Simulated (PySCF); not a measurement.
## NMR shielding calculation of C$_{2}$H$_{7}$BF$_{2}$Si$_{2}$

C$_{2}$H$_{7}$BF$_{2}$Si$_{2}$, SMILES FB(F)[SiH]1C[SiH2]C1, computed with GIAO PBE0/pcSseg-1 NMR shielding, non-relativistic, gas phase (PySCF 2.14.0).

Some settings of this run were made unusual or wrong on purpose. The geometry comes from this level: GFN2-xTB. Figures and captions count atoms from 1; the log counts them from 0 in places.

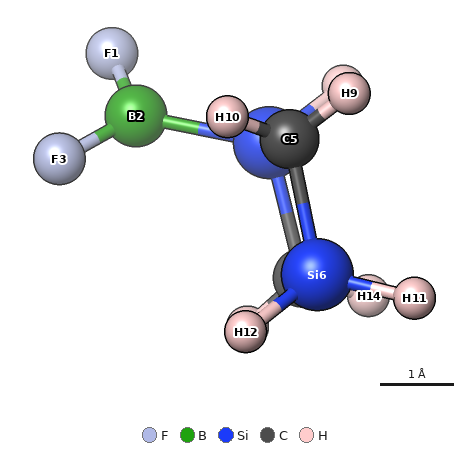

Fig. 1: The input geometry (ball-and-stick view, seen at a tilt; atoms are numbered from 1 in the order of the input). Bond lengths as drawn: B–F 1.32 Å, B–Si 1.97 Å, C–H 1.09 Å, C–Si 1.92 to 1.93 Å and H–Si 1.46 to 1.47 Å.

Input file:
```
{"job": {"kind": "nmr", "xc": "PBE0", "basis": "pcSseg-1", "pop": true, "scf": {"conv": 1e-15, "max_cycle": 70}}, "charge": 0, "multiplicity": 1}
F      3.589565     0.488552    -0.271818
B      2.300592     0.779697    -0.233879
F      2.087018     2.075112    -0.387720
Si     0.863097    -0.542790     0.019053
C     -0.426871    -0.084327     1.378829
Si    -1.835187     0.104693     0.090024
C     -0.577412    -0.423095    -1.258429
H      1.341243    -1.929435     0.169088
H     -0.596991    -0.872223     2.106430
H     -0.205321     0.816777     1.945332
H     -2.954086    -0.821960     0.272605
H     -2.336222     1.472176    -0.056738
H     -0.433741     0.302662    -2.054824
H     -0.816360    -1.366310    -1.740119
```

The first line tells a small driver script what to run in PySCF; the rest is the geometry in Å.

Launch command:
```bash
OMP_NUM_THREADS=1 python <driver script> task.json out
```

The program's output:
```
final grid: 118288 points
cycle   1  E = -883.3384159486  dE =  6.079e-01  |g| = 7.463e-01  |ddm| = 3.440e+00
cycle   2  E = -883.2255503580  dE =  1.129e-01  |g| = 1.079e+00  |ddm| = 1.218e+00
cycle   3  E = -883.4476479603  dE = -2.221e-01  |g| = 4.022e-02  |ddm| = 7.759e-01
cycle   4  E = -883.4478977304  dE = -2.498e-04  |g| = 2.346e-02  |ddm| = 5.773e-02
cycle   5  E = -883.4479965101  dE = -9.878e-05  |g| = 7.157e-03  |ddm| = 2.031e-02
cycle   6  E = -883.4480065975  dE = -1.009e-05  |g| = 1.402e-03  |ddm| = 7.104e-03
cycle   7  E = -883.4480070007  dE = -4.031e-07  |g| = 3.569e-04  |ddm| = 1.590e-03
cycle   8  E = -883.4480070238  dE = -2.308e-08  |g| = 1.412e-04  |ddm| = 4.288e-04
cycle   9  E = -883.4480070275  dE = -3.714e-09  |g| = 1.602e-05  |ddm| = 1.262e-04
cycle  10  E = -883.4480070275  dE = -6.253e-11  |g| = 3.700e-06  |ddm| = 2.024e-05
cycle  11  E = -883.4480070275  dE = -4.093e-12  |g| = 1.715e-06  |ddm| = 6.320e-06
cycle  12  E = -883.4480070275  dE =  4.320e-12  |g| = 1.686e-07  |ddm| = 2.184e-06
cycle  13  E = -883.4480070275  dE = -4.547e-12  |g| = 7.231e-08  |ddm| = 2.623e-07
cycle  14  E = -883.4480070275  dE =  1.592e-12  |g| = 1.499e-08  |ddm| = 1.187e-07
cycle  15  E = -883.4480070275  dE =  4.547e-13  |g| = 6.446e-09  |ddm| = 1.176e-08
cycle  16  E = -883.4480070275  dE = -1.364e-12  |g| = 1.135e-08  |ddm| = 7.562e-09
cycle  17  E = -883.4480070275  dE =  0.000e+00  |g| = 5.523e-09  |ddm| = 4.560e-09
converged SCF energy = -883.4480070275

GIAO shielding tensors (ppm)
atom      isotropic    diamagn.    paramagn.     s11        s22        s33       span
  0 F      198.833     465.635    -266.802     -8.175    255.572    349.102    357.276
  1 B       70.834     195.976    -125.142     44.017     83.338     85.148     41.130
  2 F      204.005     468.787    -264.783    -10.703    266.270    356.448    367.151
  3 Si     393.220     881.447    -488.227    359.581    390.393    429.685     70.104
  4 C      194.835     257.977     -63.142    179.044    202.121    203.339     24.295
  5 Si     372.017     880.304    -508.287    331.766    354.088    430.196     98.430
  6 C      194.906     257.986     -63.080    179.135    202.196    203.386     24.251
  7 H       26.809      29.496      -2.687     24.130     24.580     31.716      7.586
  8 H       31.102      30.936       0.166     27.357     27.537     38.412     11.055
  9 H       31.276      31.730      -0.454     27.246     28.407     38.175     10.930
 10 H       26.616      29.224      -2.608     23.411     24.567     31.869      8.458
 11 H       26.596      29.415      -2.819     23.792     24.553     31.442      7.649
 12 H       31.284      31.735      -0.451     27.251     28.415     38.186     10.935
 13 H       31.108      30.941       0.167     27.361     27.543     38.421     11.060
```

What the run reported:

| quantity | value |
| --- | --- |
| outcome | converged |
| total energy | −883.448007 hartree |
| HOMO | −7.94 eV |
| LUMO | −1.49 eV |
| dipole moment | 1.36 D |
| isotropic shielding, F | 198.8 to 204.0 ppm |
| isotropic shielding, B | 70.8 ppm |
| isotropic shielding, Si | 372.0 to 393.2 ppm |
| isotropic shielding, C | 194.8 to 194.9 ppm |
| isotropic shielding, H | 26.6 to 31.3 ppm |
| hardware | 1 CPU thread, shared host |
| wall time | 32 s |
| peak memory | 0.72 GiB |

Some settings of this run were drawn to be unusual or wrong. It converged; results that depend on the unusual settings are not reference values.

Hardware: one thread of Arm Neoverse V1. The machine was shared with other jobs.
